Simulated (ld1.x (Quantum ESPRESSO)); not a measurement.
# Neodymium: generating and testing a PAW potential

Do these settings give a usable potential? It is generated, then checked for transferability, scattering, ghosts and hardness.

Program: ld1.x (Quantum ESPRESSO) 7.5. Reference atom: PBEsol, scalar-relativistic, spherical and spin-unpolarised. All values are calculated.

## (1) Settings

Typed settings, in words:

- element: neodymium (Nd, Z = 60)
- type: PAW
- frozen core: [Kr] 4d10
- valence charge: 14
- reference configuration: 4f3 5s2 5p6 5d1 6s2 6p0
- partial waves: 5s (bound): rcut 1.85, rcutus 2.00 bohr; 6s (bound): rcut 1.85, rcutus 2.00 bohr; 5p (bound): rcut 2.45, rcutus 2.60 bohr; 6p (bound, empty): rcut 2.45, rcutus 2.60 bohr; 5d (bound): rcut 3.15, rcutus 3.80 bohr; 5d channel at 4.45 Ry: rcut 3.15, rcutus 3.80 bohr; 4f (bound): rcut 1.50, rcutus 1.95 bohr; 4f channel at -0.15 Ry: rcut 1.50, rcutus 1.95 bohr
- local potential: all-electron potential smoothed inside 2.05 bohr (lloc = -1)
- core correction: not asked for
- augmentation charge: PSQ, inside the norm-conserving radii

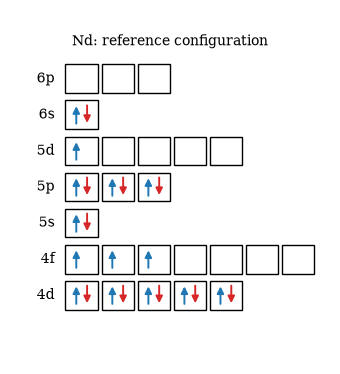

The outer shells as boxes. The arrows follow Hund's rule for the drawing; the calculation itself is spin-unpolarised.

The nodes and maxima of the atom's own shells, from an earlier all-electron run, set the scale for the radii.

All-electron outer shells of the reference configuration (PBEsol, scalar-relativistic, ld1.x):

| shell | level (eV) | outermost node (bohr) | outermost maximum (bohr) |
| --- | --- | --- | --- |
| 4p | -232.46 | 0.32 | 0.59 |
| 4d | -123.03 | 0.29 | 0.62 |
| 5s | -43.72 | 0.72 | 1.31 |
| 5p | -24.68 | 0.77 | 1.46 |
| 4f | -6.94 | – | 0.65 |
| 6s | -3.89 | 1.74 | 3.60 |
| 5d | -2.94 | 0.87 | 2.08 |
| 6p | -1.33 | 2.07 | 4.74 |

## (2) Generating the potential

File Nd.in:

```
 &input
   title='Nd', zed=60., rel=1, dft='PBESOL', iswitch=3,
   config='[Xe] 4f3 5d1 6s2 6p0',
   nld=4, rlderiv=4.10, eminld=-5.0, emaxld=5.0, deld=0.02
 /
 &inputp
   pseudotype=3, lpaw=.true., tm=.true., lloc=-1, rcloc=2.05,
   nlcc=.false.,
   which_augfun='PSQ', rmatch_augfun_nc=.true.,
   file_pseudopw='Nd.UPF', file_wfcaegen='ae.wfc', file_wfcncgen='nc.wfc', file_beta='beta', file_chi='chi', file_wfcusgen='us.wfc'
 /
8
5S  1  0   2.00   0.00  1.85  2.00  0.0
6S  2  0   2.00   0.00  1.85  2.00  0.0
5P  2  1   6.00   0.00  2.45  2.60  0.0
6P  3  1   0.00   0.00  2.45  2.60  0.0
5D  3  2   1.00   0.00  3.15  3.80  0.0
5D  3  2   0.00   4.45  3.15  3.80  0.0
4F  4  3   3.00   0.00  1.50  1.95  0.0
4F  4  3   0.00  -0.15  1.50  1.95  0.0
 &test
   configts(1)='4f3 5s2 5p6 5d1 6s2 6p0'
 /
```

The run is started by

```bash
ld1.x < Nd.in > Nd.out
```

The output, Nd.out (without the banner and most projector matrices):

```text
     Program LD1 v.7.5
     --------------------------- All-electron run ----------------------------

     Nd
     scalar relativistic calculation

     atomic number is 60.00
     dft =PBESOL   lsd =0 sic =0 latt =0  beta=0.20 tr2=1.0E-14
     Exchange-correlation= PBESOL
                           (   1   4  10   8   0   0   0)
     mesh =1257 r(mesh) = 100.04854 a.u. xmin = -7.00 dx = 0.01250
     1 Ry =  13.60569312 eV, c = 137.03599908

     n l     nl                  e(Ry)          e(Ha)          e(eV)
     1 0     1S 1( 2.00)     -3189.1466     -1594.5733    -43390.5496
     2 0     2S 1( 2.00)      -516.2535      -258.1267     -7023.9865
     2 1     2P 1( 6.00)      -461.5952      -230.7976     -6280.3232
     3 0     3S 1( 2.00)      -112.4279       -56.2140     -1529.6597
     3 1     3P 1( 6.00)       -95.1936       -47.5968     -1295.1752
     4 0     4S 1( 2.00)       -22.7424       -11.3712      -309.4258
     4 1     4P 1( 6.00)       -17.0856        -8.5428      -232.4610
     3 2     3D 1(10.00)       -71.2705       -35.6353      -969.6850
     5 0     5S 1( 2.00)        -3.2136        -1.6068       -43.7238
     5 1     5P 1( 6.00)        -1.8137        -0.9069       -24.6769
     4 2     4D 1(10.00)        -9.0424        -4.5212      -123.0282
     4 3     4F 1( 3.00)        -0.5103        -0.2552        -6.9431
     5 2     5D 1( 1.00)        -0.2162        -0.1081        -2.9416
     6 0     6S 1( 2.00)        -0.2862        -0.1431        -3.8938
     6 1     6P 1( 0.00)        -0.0975        -0.0487        -1.3263

     final scf error:  4.1E-15 reached in  34 iterations

     Etot =  -19240.804047 Ry,   -9620.402024 Ha, -261784.475306 eV

     Ekin =   20478.181683 Ry,   10239.090842 Ha,  278619.855696 eV
     Encl =  -46713.953908 Ry,  -23356.976954 Ha, -635575.721434 eV
     Eh   =    7431.496892 Ry,    3715.748446 Ha,  101110.666163 eV
     Exc  =    -436.528715 Ry,    -218.264357 Ha,   -5939.275732 eV

     normalization and overlap integrals

     s(1S/1S) =  1.000000  <r> =   0.0236  <r2> =    0.0008  r(max) =   0.0151
     s(2S/2S) =  1.000000  <r> =   0.1010  <r2> =    0.0120  r(max) =   0.0857
     s(2P/2P) =  1.000000  <r> =   0.0888  <r2> =    0.0096  r(max) =   0.0693
     s(3S/3S) =  1.000000  <r> =   0.2665  <r2> =    0.0811  r(max) =   0.2449
     s(3P/3P) =  1.000000  <r> =   0.2646  <r2> =    0.0811  r(max) =   0.2389
     s(4S/4S) =  1.000000  <r> =   0.6065  <r2> =    0.4150  r(max) =   0.5659
     s(4P/4P) =  1.000000  <r> =   0.6418  <r2> =    0.4683  r(max) =   0.5875
     s(3D/3D) =  1.000000  <r> =   0.2418  <r2> =    0.0689  r(max) =   0.1956
     s(5S/5S) =  1.000000  <r> =   1.4474  <r2> =    2.3547  r(max) =   1.3076
     s(5P/5P) =  1.000000  <r> =   1.6838  <r2> =    3.2175  r(max) =   1.4632
     s(4D/4D) =  1.000000  <r> =   0.7034  <r2> =    0.5738  r(max) =   0.6176
     s(4F/4F) =  1.000000  <r> =   0.9998  <r2> =    1.3206  r(max) =   0.6493
     s(5D/5D) =  1.000000  <r> =   2.8874  <r2> =   10.1564  r(max) =   2.0764
     s(6S/6S) =  1.000000  <r> =   4.1946  <r2> =   19.9304  r(max) =   3.5990
     s(6P/6P) =  1.000000  <r> =   5.7471  <r2> =   37.9900  r(max) =   4.7382

     ------------------------ End of All-electron run ------------------------

     --------------------- Generating PAW atomic setup --------------------

      Generating local potential from pseudized AE potential:
      Matching radius rcloc =   2.0500

      Local pseudo, rcloc= 2.025 Estimated cut-off energy=     6.10 Ry

      Computing core charge for PAW:

       r > 0.99 : true rho core
       r < 0.99 : rho core = a sin(br)/r    a=  22.59  b=   2.71

      Integrated core pseudo-charge :  10.64
      Wfc-us  5S rcutus= 1.975  Estimated cut-off energy=    13.54 Ry
      Wfc-us  6S rcutus= 1.975  Estimated cut-off energy=    25.20 Ry
      Wfc-us  5P rcutus= 2.600  Estimated cut-off energy=    12.61 Ry
      Wfc-us  6P rcutus= 2.600  Estimated cut-off energy=    23.15 Ry
      Wfc-us  5D rcutus= 3.784  Estimated cut-off energy=     8.15 Ry
      Wfc-us  5D rcutus= 3.784  Estimated cut-off energy=    14.53 Ry
      Wfc-us  4F rcutus= 1.926  Estimated cut-off energy=    43.34 Ry
      Wfc-us  4F rcutus= 1.926  Estimated cut-off energy=    59.39 Ry

     Required augmentation: PSQ   radius:    3.800000

     Q pseudized with Bessel functions
     Expected ecutrho=     257.2165 due to l1=  3   l2=  3

     Estimated PAW energy = -529.739897 Ryd

     The PAW screened D coefficients
     8.32321     2.63130     0.00000     0.00000     0.00000     0.00000
     0.00000     0.00000
     2.63130     0.84834     0.00000     0.00000     0.00000     0.00000
     0.00000     0.00000
     0.00000     0.00000     0.79300     0.78504     0.00000     0.00000
     0.00000     0.00000
     0.00000     0.00000     0.78504     0.35034     0.00000     0.00000
     0.00000     0.00000
     0.00000     0.00000     0.00000     0.00000    -0.08555     0.08513
     0.00000     0.00000
     0.00000     0.00000     0.00000     0.00000     0.08513     0.59532
     0.00000     0.00000
     0.00000     0.00000     0.00000     0.00000     0.00000     0.00000
    -1.33539    -0.68245
     0.00000     0.00000     0.00000     0.00000     0.00000     0.00000
    -0.68245    -0.37363

     The PAW descreened D coefficients (US)
     0.28240    -0.12667     0.00000     0.00000     0.00000     0.00000
     0.00000     0.00000
    -0.12667    -0.03842     0.00000     0.00000     0.00000     0.00000
     0.00000     0.00000
     0.00000     0.00000     1.65340    -0.38155     0.00000     0.00000
     0.00000     0.00000
     0.00000     0.00000    -0.38155    -0.55900     0.00000     0.00000
     0.00000     0.00000
     0.00000     0.00000     0.00000     0.00000     1.17505     1.66739
     0.00000     0.00000
     0.00000     0.00000     0.00000     0.00000     1.66739    -0.03050
     0.00000     0.00000
     0.00000     0.00000     0.00000     0.00000     0.00000     0.00000
     7.39714     4.14172
     0.00000     0.00000     0.00000     0.00000     0.00000     0.00000
     4.14172     2.29728

     ------------------- End of pseudopotential generation -------------------

     [... the all-electron block is printed once more ...]


     Computing logarithmic derivative in   4.10385
     Computing logarithmic derivative in   4.10385
     Computing the partial wave expansion
     R is outside the sphere for l=    0 j= 0.00
     R is outside the sphere for l=    0 j= 0.00
     R is outside the sphere for l=    1 j= 0.00
     R is outside the sphere for l=    1 j= 0.00
     R is outside the sphere for l=    2 j= 0.00
     R is outside the sphere for l=    2 j= 0.00
     R is outside the sphere for l=    3 j= 0.00
     R is outside the sphere for l=    3 j= 0.00

     ---------------------- Testing the pseudopotential ----------------------

     Nd
     scalar relativistic calculation

     atomic number is 60.00   valence charge is 14.00
     dft = SLA  PW   PSX  PSC   lsd =0 sic =0 latt =0  beta=0.20 tr2=1.0E-14
     mesh =1257 r(mesh) = 100.04854 xmin = -7.00 dx = 0.01250

     n l     nl             e AE (Ry)        e PS (Ry)    De AE-PS (Ry)
     4 3     4F   1( 3.00)       -0.51031       -0.51027       -0.00004
     1 0     5S   1( 2.00)       -3.21364       -3.21361       -0.00003
     2 1     5P   1( 6.00)       -1.81372       -1.81370       -0.00002
     3 2     5D   1( 1.00)       -0.21620       -0.21619       -0.00001
     2 0     6S   1( 2.00)       -0.28619       -0.28618       -0.00001
     3 1     6P   1( 0.00)       -0.09748       -0.09748       -0.00000

     eps = 7.6E-15  iter =169

     Etot =  -19240.804047 Ry,   -9620.402024 Ha, -261784.475306 eV
     Etotps =  -529.739891 Ry,    -264.869946 Ha,   -7207.478395 eV

     Ekin =     215.082735 Ry,     107.541367 Ha,    2926.349688 eV
     Encl =    -406.312758 Ry,    -203.156379 Ha,   -5528.166697 eV
     Ehrt =      98.018928 Ry,      49.009464 Ha,    1333.615450 eV
     Ecxc =    -436.528796 Ry,    -218.264398 Ha,   -5939.276836 eV

     ---------------------- End of pseudopotential test ----------------------
```

Wall time 6.8 s (1 thread of Neoverse-V1, shared host). This counts the later configuration tests of the new file too.

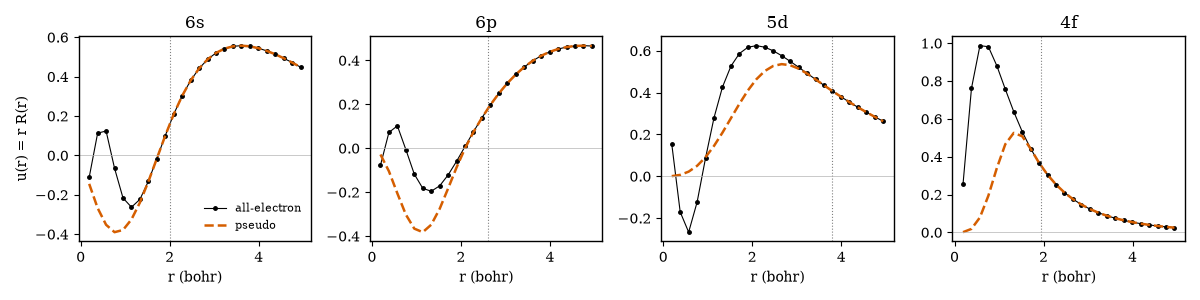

All-electron and pseudo partial waves (6s, 6p, 5d, 4f), with the matching radii dotted. The curves join 26 sampled radii, too few to resolve the innermost nodes.

(Continued in part 2 of 2.)
